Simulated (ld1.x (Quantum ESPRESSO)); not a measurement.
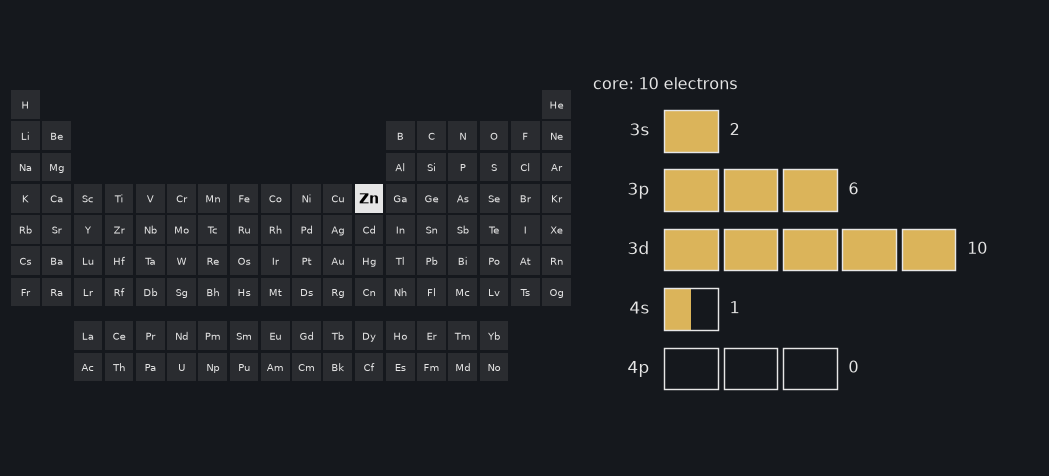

Fig. 1: Left, the place of zinc in the periodic table; right, the valence shells of the reference configuration: a box for each of the 2l + 1 orbitals, shaded by the share of the shell that is filled, with the electron count at the right. The shells are those of the unaltered input.

## Pseudopotential generation, with input and output: Zn

- system: zinc (Zn, Z = 30), core [Ne], reference valence 3s2 3p6 3d10 4s1 4p0 (an ion of charge +1), valence charge 20. (This line and the method describe the unaltered input from which the odd one was made.)
- method: RRKJ potential, PBEsol, scalar-relativistic, made with ld1.x (Quantum ESPRESSO) 7.5

## Input
```
 &input
   title='Zn', zed=30., rel=1, dft='PBESOL', iswitch=3,
   config='[Ar] 3d10 4s1 4p0',
   nld=3, rlderiv=1.50, eminld=-12.0, emaxld=5.0, deld=0.04
 /
 &inputp
   pseudotype=2, tm=.false., rho0=0.01, lloc=-2, rcloc=0.75,
   nlcc=.true., new_core_ps=.true.,
   file_pseudopw='Zn.UPF', file_wfcaegen='ae.wfc', file_wfcncgen='nc.wfc', file_beta='beta', file_chi='chi'
 /
3
5S  1  0   2.00   0.00  1.15  1.15  0.0
3P  2  1   6.00   0.00  0.90  0.90  0.0
3D  3  2  10.00   0.00  1.35  1.35  0.0
 &test
   configts(1)='3s2 3p6 3d10 4s1 4p0'
 /
```

Hardware: 1 CPU thread, shared host.

Launched with:
```bash
ld1.x < Zn.in > Zn.out
```

## Log
```
     Program LD1 v.7.5

 %%%%%%%%%%%%%%%%%%%%%%%%%%%%%%%%%%%%%%%%%%%%%%%%%%%%%%%%%%%%%%%%%%%%%%%%%%%%%%
     Error in routine ld1_setup (1):
     no all electron for this ps
 %%%%%%%%%%%%%%%%%%%%%%%%%%%%%%%%%%%%%%%%%%%%%%%%%%%%%%%%%%%%%%%%%%%%%%%%%%%%%%

     stopping ...
```

## Outcome

```tsv
quantity	value
outcome	refused by the program
```

## What went wrong

One thing in this input was made wrong on purpose: label 3S replaced by a shell that config does not hold. The generator stopped with the message “ld1_setup: no all electron for this ps”.

The run behind this lasted 0.01 s of wall time on one thread (processor not recorded).
